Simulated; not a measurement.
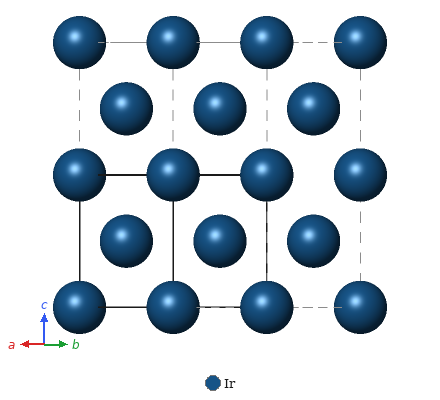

Ir (Fm-3m, No. 225): the input geometry of an electronic-structure calculation (not necessarily at equilibrium).

```
Ir
1.0
     3.84437    0.00000    0.00000
     0.00000    3.84437    0.00000
     0.00000    0.00000    3.84437
Ir
4
Direct
  0.00000 0.00000 0.00000
  0.00000 0.50000 0.50000
  0.50000 0.00000 0.50000
  0.50000 0.50000 0.00000
```

> What will an integrated-DPC-like image along [110] show? Simulated as the projected potential of neutral atoms (B = 0.8 Å²) blurred by a 0.86 Å probe, the thin-sample limit of integrated differential phase contrast. The display is stretched by a gamma of 0.65; percentages refer to the linear signal. Shot noise was added.

The columns repeat on a centred rectangular net of 2.72 × 3.84 Å (plane group c2mm). All columns are alike (Ir). The shortest distance between visible columns is 2.35 Å in projection. Along the beam the structure repeats every 2.72 Å (by the cell; the image doesn't show it).

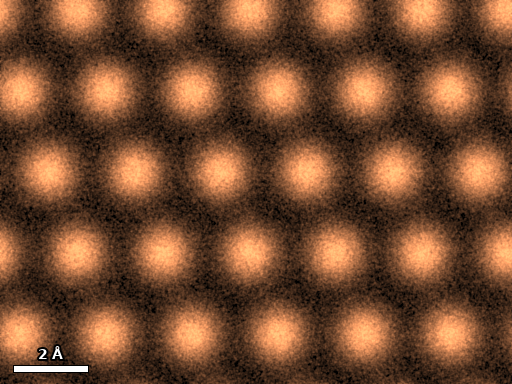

The simulated image.

A run of the r2SCAN single point behind this took 13 s on 2 threads (processor not recorded). The program was a development build.
